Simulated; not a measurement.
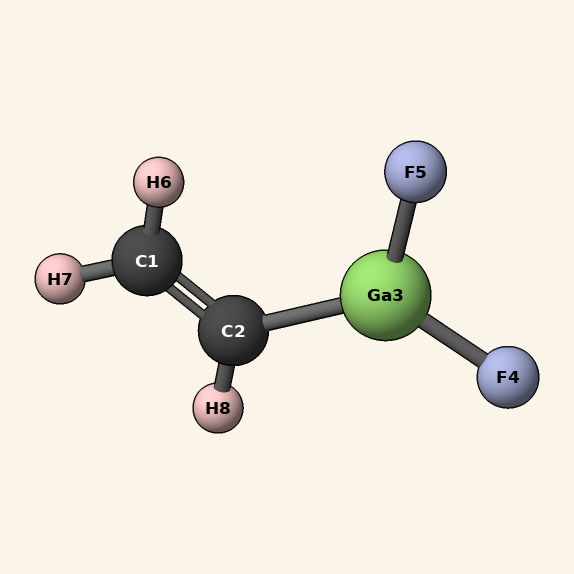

The questions are on Mulliken charges. The computed structure is the end point of a PBE0-D4/def2-TZVP optimisation. Level of theory: RKS ωB97M-V/def2-TZVPP.

Give the Mulliken charges atom by atom.

| atom | value (e) |
| --- | --- |
| C1 | −0.17 |
| C2 | −0.27 |
| Ga3 | 0.83 |
| F4 | −0.37 |
| F5 | −0.38 |
| H6 | 0.12 |
| H7 | 0.12 |
| H8 | 0.13 |

Mulliken values depend strongly on the basis set and can even reverse the polarity of a bond.

Timing: a run of the wB97M-V/def2-TZVPP single point behind this (8 atoms in its input) took 4.2 s of wall time on 4 threads of Intel Xeon 6975P-C. The host was shared, and the program was a development build.
